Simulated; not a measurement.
**Run report: CH₈OSn, nudged elastic band**

- system: CH₈OSn
- method: RKS PBE-D4/def2-SVP

One setting was made poor on purpose. It belongs to a series of runs on one base structure; here: band between the two ends. Figures and captions count atoms from 1; the log counts them from 0 in places.

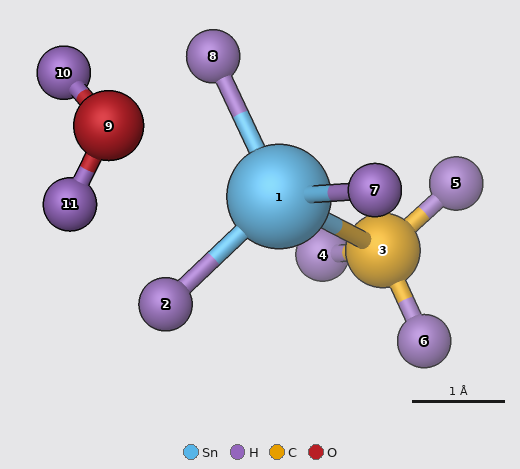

The input geometry (ball-and-stick view, seen at a tilt; atoms are numbered from 1 in the order of the input). Sticks mark near contacts. Bond lengths as drawn: C–H 1.11 Å, C–Sn 2.18 Å, H–O 0.98 Å and H–Sn 1.72 to 1.74 Å.

**Summary**

| quantity | value |
| --- | --- |
| outcome | converged |
| highest image above the start | 0.473 eV |
| highest image above the end | 0.349 eV |
| hardware | 2 threads of Arm Neoverse V1, 24 GiB of memory available, shared host |
| wall time | 77 s (CPU time 2.5 min) |
| peak memory | 0.13 GiB |

**Notes**

A deliberately poor setting: few images. Whether the highest image is a saddle point, and of what order, was not checked.

**Input file**
```yaml
crystal:
  periodic: [false, false, false]
  atoms:
    - { symbol: Sn, position_ang: [0.208494, 0.088918, -0.092403] }
    - { symbol: H, position_ang: [0.225035, -0.221003, 1.615243] }
    - { symbol: C, position_ang: [2.266897, -0.00675, -0.798214] }
    - { symbol: H, position_ang: [2.693511, -1.007222, -0.592448] }
    - { symbol: H, position_ang: [2.300259, 0.181833, -1.888553] }
    - { symbol: H, position_ang: [2.878133, 0.758825, -0.282672] }
    - { symbol: H, position_ang: [-0.435734, 1.650939, -0.429194] }
    - { symbol: H, position_ang: [-0.692714, -1.154633, -0.893608] }
    - { symbol: O, position_ang: [-2.731436, 0.032135, 1.093243] }
    - { symbol: H, position_ang: [-2.795187, -0.895621, 0.797516] }
    - { symbol: H, position_ang: [-2.296858, -0.057121, 1.962491] }
basis:
  gaussian: { orbitals: def2-SVP }
hamiltonian:
  xc: pbe
  dispersion: d4
neb:
  order_check: false
  images: 3
  f_tol: 0.05
  max_iterations: 60
  climbing: false
  final_atoms:
    - { symbol: Sn, position_ang: [-0.29593531, 0.14108595, -1.0357401] }
    - { symbol: H, position_ang: [-0.69802389, 0.20719732, 3.48012149] }
    - { symbol: C, position_ang: [1.80217695, -0.13640423, -0.63673875] }
    - { symbol: H, position_ang: [1.94555205, -1.15747432, -0.23325654] }
    - { symbol: H, position_ang: [2.39327721, -0.0202389, -1.56583478] }
    - { symbol: H, position_ang: [2.13977871, 0.60423942, 0.11289532] }
    - { symbol: H, position_ang: [-0.78949157, 1.80677788, -1.11720343] }
    - { symbol: H, position_ang: [-0.8421224, -0.71454983, -2.44843576] }
    - { symbol: O, position_ang: [-1.14395376, -0.7263261, 0.58988927] }
    - { symbol: H, position_ang: [-2.11071385, -0.58734853, 0.59238772] }
    - { symbol: H, position_ang: [-0.78014415, -0.04665867, 2.75331656] }
  initial_path:
    images:
      - { positions_ang: [[0.208494, 0.088918, -0.092403], [0.225035, -0.221003, 1.615243], [2.266897, -0.00675, -0.798214], [2.693511, -1.007222, -0.592448], [2.300259, 0.181833, -1.888553], [2.878133, 0.758825, -0.282672], [-0.435734, 1.650939, -0.429194], [-0.692714, -1.154633, -0.893608], [-2.731436, 0.032135, 1.093243], [-2.795187, -0.895621, 0.797516], [-2.296858, -0.057121, 1.962491]] }
      - { positions_ang: [[0.10436102, 0.04457377, -0.04642863], [0.108531, -0.11262744, 1.85238392], [2.14865908, -0.00341413, -0.75335482], [2.53559482, -1.02681941, -0.71496295], [2.19179098, 0.3557002, -1.78550756], [2.77906892, 0.63763992, -0.12700189], [-0.62572351, 1.53647602, -0.50460357], [-0.75549227, -1.28610613, -0.73985997], [-2.43934339, 0.01639314, 0.89848505], [-2.74292938, -0.76147374, 0.46322924], [-1.68411728, -0.03004221, 1.94902217]] }
      - { positions_ang: [[0.00022805, 0.00022955, -0.00045426], [-0.00797299, -0.00425187, 2.08952485], [2.03042116, -7.825e-05, -0.70849564], [2.37767864, -1.04641683, -0.83747789], [2.08332297, 0.52956739, -1.68246212], [2.68000483, 0.51645484, 0.02866822], [-0.81571303, 1.42201305, -0.58001314], [-0.81827054, -1.41757925, -0.58611195], [-2.14725077, 0.00065127, 0.70372711], [-2.69067175, -0.62732649, 0.12894248], [-1.07137656, -0.00296341, 1.93555334]] }
      - { positions_ang: [[-0.14785363, 0.07065775, -0.51809718], [-0.35299844, 0.10147272, 2.78482317], [1.91629906, -0.06824124, -0.67261719], [2.16161534, -1.10194557, -0.53536721], [2.23830009, 0.25466425, -1.62414845], [2.40989177, 0.56034713, 0.07078177], [-0.8026023, 1.61439546, -0.84860829], [-0.83019647, -1.06606454, -1.51727386], [-1.64560226, -0.36283741, 0.64680819], [-2.4006928, -0.60733751, 0.3606651], [-0.92576035, -0.02481104, 2.34443495]] }
      - { positions_ang: [[-0.29593531, 0.14108595, -1.0357401], [-0.69802389, 0.20719732, 3.48012149], [1.80217695, -0.13640423, -0.63673875], [1.94555205, -1.15747432, -0.23325654], [2.39327721, -0.0202389, -1.56583478], [2.13977871, 0.60423942, 0.11289532], [-0.78949157, 1.80677788, -1.11720343], [-0.8421224, -0.71454983, -2.44843576], [-1.14395376, -0.7263261, 0.58988927], [-2.11071385, -0.58734853, 0.59238772], [-0.78014415, -0.04665867, 2.75331656]] }
```

Command:
```bash
dft run input.yaml --threads 2 --pin off --max-ram 3072MiB --backend cpu --events-out ev --progress --plain --runs-dir out
```

**What the program printed**
```
Engine: dft, aarch64-unknown-linux-gnu
Functional definition: PBE
  parameter kappa = 0.804
  parameter beta = 0.06672455060314922
  exchange = pbe_x(kappa = kappa, mu = beta*pi^2/3)
  correlation = pbe_c(beta = beta)
1056 factors; their error is unknown
mean field evaluation 1: about -9026.8497 eV, gradient 7.2e1 eV
mean field evaluation 2: about -8996.5259 eV, gradient 1.3e2 eV
mean field evaluation 4: about -9038.0181 eV, gradient 1.1e1 eV
mean field evaluation 8: about -9038.3012 eV, gradient 1.2e-1 eV
mean field evaluation 16: about -9038.2791 eV, gradient 6.7e-5 eV
mean field -9038.27913872 eV, -332.1506319822 hartree, gradient 6.7e-5 eV, S^2 0.000000; 0 other end points of the search recorded, 0 dependent functions left out
the calculation of the forces begins
reference -9038.27918067 eV, -332.1506335240 hartree; 22, 22 occupied and 72, 72 virtual orbitals, 1056 factors
1056 factors; their error is unknown
mean field evaluation 32: about -9038.1489 eV, gradient 4.5e-5 eV
mean field -9038.14892737 eV, -332.1458468036 hartree, gradient 4.5e-5 eV, S^2 0.000000; 0 other end points of the search recorded, 0 dependent functions left out
[... from here on the field's lines of each further geometry are left out, up to the last ...]
NEB iter   1: max|band force component| = 8.847e0 eV/Å  barrier→ = 3.2473 eV  barrier← = 3.1229 eV  Δτ_max = 0.2000 Å  (129 SCF iters)
NEB iter   2: max|band force component| = 2.306e0 eV/Å  barrier→ = 2.2004 eV  barrier← = 2.0760 eV  Δτ_max = 0.2000 Å  (100 SCF iters)
NEB iter   3: max|band force component| = 4.378e0 eV/Å  barrier→ = 1.7980 eV  barrier← = 1.6736 eV  Δτ_max = 0.1001 Å  (92 SCF iters)
NEB iter   4: max|band force component| = 7.966e-1 eV/Å  barrier→ = 1.3124 eV  barrier← = 1.1880 eV  Δτ_max = 0.1982 Å  (81 SCF iters)
NEB iter   5: max|band force component| = 4.048e-1 eV/Å  barrier→ = 0.9123 eV  barrier← = 0.7879 eV  Δτ_max = 0.1979 Å  (77 SCF iters)
NEB iter   6: max|band force component| = 2.464e-1 eV/Å  barrier→ = 0.6672 eV  barrier← = 0.5428 eV  Δτ_max = 0.1326 Å  (78 SCF iters)
NEB iter   7: max|band force component| = 2.857e-1 eV/Å  barrier→ = 0.6087 eV  barrier← = 0.4843 eV  Δτ_max = 0.0666 Å  (80 SCF iters)
NEB iter   8: max|band force component| = 1.917e-1 eV/Å  barrier→ = 0.5740 eV  barrier← = 0.4496 eV  Δτ_max = 0.0671 Å  (81 SCF iters)
NEB iter   9: max|band force component| = 1.674e-1 eV/Å  barrier→ = 0.5455 eV  barrier← = 0.4211 eV  Δτ_max = 0.0672 Å  (81 SCF iters)
NEB iter  10: max|band force component| = 1.791e-1 eV/Å  barrier→ = 0.5269 eV  barrier← = 0.4025 eV  Δτ_max = 0.0334 Å  (81 SCF iters)
NEB iter  11: max|band force component| = 1.089e-1 eV/Å  barrier→ = 0.5144 eV  barrier← = 0.3900 eV  Δτ_max = 0.0334 Å  (80 SCF iters)
NEB iter  12: max|band force component| = 9.020e-2 eV/Å  barrier→ = 0.5027 eV  barrier← = 0.3783 eV  Δτ_max = 0.0334 Å  (79 SCF iters)
NEB iter  13: max|band force component| = 1.319e-1 eV/Å  barrier→ = 0.4891 eV  barrier← = 0.3648 eV  Δτ_max = 0.0167 Å  (80 SCF iters)
NEB iter  14: max|band force component| = 1.066e-1 eV/Å  barrier→ = 0.4855 eV  barrier← = 0.3611 eV  Δτ_max = 0.0167 Å  (82 SCF iters)
NEB iter  15: max|band force component| = 5.247e-2 eV/Å  barrier→ = 0.4828 eV  barrier← = 0.3585 eV  Δτ_max = 0.0334 Å  (81 SCF iters)
the calculation of the forces begins
reference -9038.13293085 eV, -332.1452589423 hartree; 22, 22 occupied and 72, 72 virtual orbitals, 1056 factors
1056 factors; their error is unknown
mean field evaluation 448: about -8927.8793 eV, gradient 1.9e2 eV
mean field -9037.78564551 eV, -332.1324964414 hartree, gradient 1.6e-5 eV, S^2 0.000000; 1 other end points of the search recorded, 0 dependent functions left out
the calculation of the forces begins
reference -9037.78568711 eV, -332.1324979701 hartree; 22, 22 occupied and 72, 72 virtual orbitals, 1056 factors
NEB iter  16: max|band force component| = 3.982e-2 eV/Å  barrier→ = 0.4735 eV  barrier← = 0.3491 eV  Δτ_max = 0.0000 Å  (163 SCF iters)
```

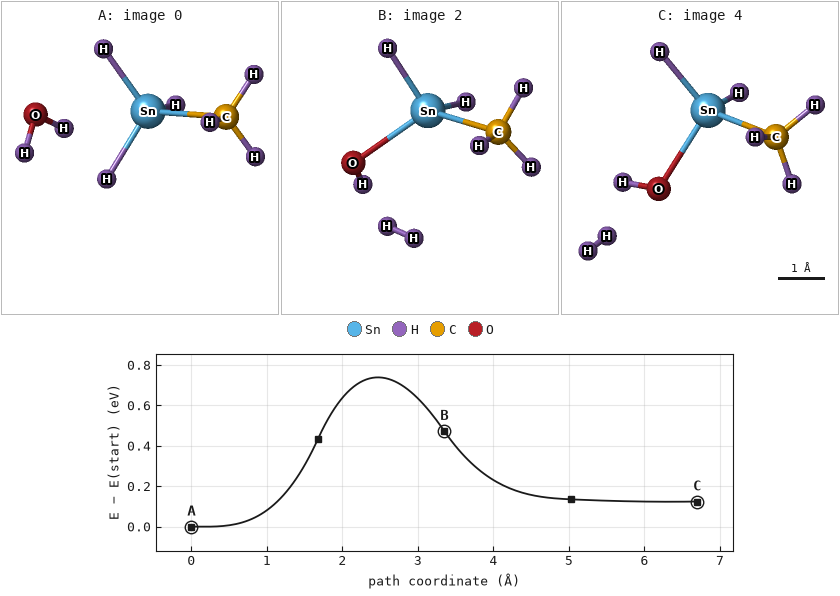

Images of the last band (counted from 0; ball-and-stick, seen at a tilt) above the energy along the path; the line is a cubic interpolation that uses the forces. The highest image is number 2, 0.473 eV above the start and 0.349 eV above the end; the end lies 0.124 eV above the start. The path is 6.70 Å long. The band converged in 16 iterations.

```
Total energy: -9037.96197239 eV, -332.1389763348 hartree
Atom 0 at    -0.437147     0.105245    -0.684159 Å, force    -0.121736     0.014067    -0.122937 eV/Å
Atom 1 at     0.276395    -0.311556     2.176243 Å, force     0.020687    -0.031251     0.299045 eV/Å
Atom 2 at     1.740855     0.014161    -0.416593 Å, force    -0.106008    -0.000317     0.054394 eV/Å
Atom 3 at     2.088620    -0.989034    -0.104868 Å, force    -0.099963    -0.001021     0.048936 eV/Å
Atom 4 at     2.144510     0.227248    -1.431107 Å, force    -0.089160    -0.021139     0.062096 eV/Å
Atom 5 at     2.135769     0.777659     0.279603 Å, force    -0.108716     0.004357     0.047989 eV/Å
Atom 6 at    -0.785580     1.636676    -1.390816 Å, force    -0.022113     0.035061    -0.138427 eV/Å
Atom 7 at    -0.875702    -1.305947    -1.589224 Å, force    -0.016927    -0.004538    -0.154338 eV/Å
Atom 8 at    -1.904469     0.139170     0.761667 Å, force     0.125796     0.038178    -0.164458 eV/Å
Atom 9 at    -2.282220    -0.757326     0.861701 Å, force     0.079975     0.003472    -0.052807 eV/Å
Atom 10 at    -0.480631    -0.165998     2.028955 Å, force     0.338165    -0.036869     0.120506 eV/Å
Dipole moment:     0.267180    -0.246462    -0.212609 e Å
this run last wrote the band of iteration 16 to [file]
```

**The last band as extended XYZ (Å, eV, eV/Å)**
```
11
Properties=species:S:1:pos:R:3:forces:R:3 image=0 energy=-9038.43541
Sn    0.2085    0.0889   -0.0924   -0.0004   0.0011  -0.0025
H     0.2250   -0.2210    1.6152    0.0013   0.0010   0.0014
C     2.2669   -0.0067   -0.7982   -0.0042   0.0001   0.0017
H     2.6935   -1.0072   -0.5924    0.0004  -0.0014   0.0006
H     2.3003    0.1818   -1.8886   -0.0002  -0.0004  -0.0017
H     2.8781    0.7588   -0.2827    0.0012   0.0008   0.0002
H    -0.4357    1.6509   -0.4292    0.0003  -0.0007   0.0006
H    -0.6927   -1.1546   -0.8936    0.0010   0.0004   0.0014
O    -2.7314    0.0321    1.0932    0.0013  -0.0001   0.0024
H    -2.7952   -0.8956    0.7975   -0.0015  -0.0014  -0.0054
H    -2.2969   -0.0571    1.9625    0.0007   0.0007   0.0014
11
Properties=species:S:1:pos:R:3:forces:R:3 image=1 energy=-9038.00294
Sn   -0.0934    0.1041   -0.3593    0.2130  -0.0312   0.1902
H     0.1632   -0.2764    1.4100   -0.0690   0.0996  -0.4453
C     2.0382    0.0082   -0.6039    0.1784   0.0058  -0.1176
H     2.3263   -1.0201   -0.3148    0.1611   0.0020  -0.0762
H     2.4055    0.2601   -1.6112    0.1506  -0.0027  -0.1009
H     2.4326    0.7153    0.1509    0.1673   0.0057  -0.0897
H    -0.7037    1.6382   -0.8908    0.0266  -0.0642   0.2269
H    -0.8816   -1.1472   -1.2852    0.0214   0.0142   0.2223
O    -2.1952    0.0602    1.2430   -0.1872  -0.0626   0.2696
H    -2.5006   -0.8316    0.9865   -0.1126  -0.0432   0.0965
H    -1.3707   -0.1405    1.7661   -0.5497   0.0767  -0.1759
11
Properties=species:S:1:pos:R:3:forces:R:3 image=2 energy=-9037.96193
Sn   -0.4371    0.1052   -0.6842   -0.1217   0.0141  -0.1229
H     0.2764   -0.3116    2.1762    0.0207  -0.0313   0.2990
C     1.7409    0.0142   -0.4166   -0.1060  -0.0003   0.0544
H     2.0886   -0.9890   -0.1049   -0.1000  -0.0010   0.0489
H     2.1445    0.2272   -1.4311   -0.0892  -0.0211   0.0621
H     2.1358    0.7777    0.2796   -0.1087   0.0044   0.0480
H    -0.7856    1.6367   -1.3908   -0.0221   0.0351  -0.1384
H    -0.8757   -1.3059   -1.5892   -0.0169  -0.0045  -0.1543
O    -1.9045    0.1392    0.7617    0.1258   0.0382  -0.1645
H    -2.2822   -0.7573    0.8617    0.0800   0.0035  -0.0528
H    -0.4806   -0.1660    2.0290    0.3382  -0.0369   0.1205
11
Properties=species:S:1:pos:R:3:forces:R:3 image=3 energy=-9038.30020
Sn   -0.4247    0.0843   -1.0692   -0.0013  -0.0041  -0.0051
H     0.2390   -0.1553    3.1472   -0.0019   0.0002   0.0138
C     1.6343   -0.0207   -0.4434   -0.0041  -0.0043  -0.0021
H     1.8757   -1.0615   -0.1572   -0.0028  -0.0002  -0.0004
H     2.3026    0.3019   -1.2645    0.0018   0.0024   0.0019
H     1.7763    0.6400    0.4324   -0.0039   0.0031   0.0000
H    -0.8806    1.6582   -1.6468   -0.0056   0.0000  -0.0046
H    -0.8589   -1.1478   -2.2156    0.0011   0.0003  -0.0092
O    -1.4191   -0.2828    0.6564    0.0148  -0.0085  -0.0033
H    -2.3679   -0.4433    0.4971   -0.0051   0.0127  -0.0026
H    -0.2564   -0.2028    2.5550    0.0070  -0.0016   0.0114
11
Properties=species:S:1:pos:R:3:forces:R:3 image=4 energy=-9038.31106
Sn   -0.2959    0.1411   -1.0357   -0.0261   0.0043  -0.0208
H    -0.6980    0.2072    3.4801   -0.0031  -0.0071  -0.0191
C     1.8022   -0.1364   -0.6367    0.0247  -0.0089  -0.0013
H     1.9456   -1.1575   -0.2333   -0.0027   0.0214  -0.0057
H     2.3933   -0.0202   -1.5658   -0.0144   0.0009   0.0199
H     2.1398    0.6042    0.1129   -0.0049  -0.0132  -0.0107
H    -0.7895    1.8068   -1.1172    0.0081  -0.0107   0.0118
H    -0.8421   -0.7146   -2.4484    0.0095  -0.0019   0.0166
O    -1.1440   -0.7263    0.5899   -0.0212   0.0107  -0.0097
H    -2.1107   -0.5873    0.5924    0.0273  -0.0019   0.0008
H    -0.7801   -0.0467    2.7533    0.0029   0.0065   0.0182
```
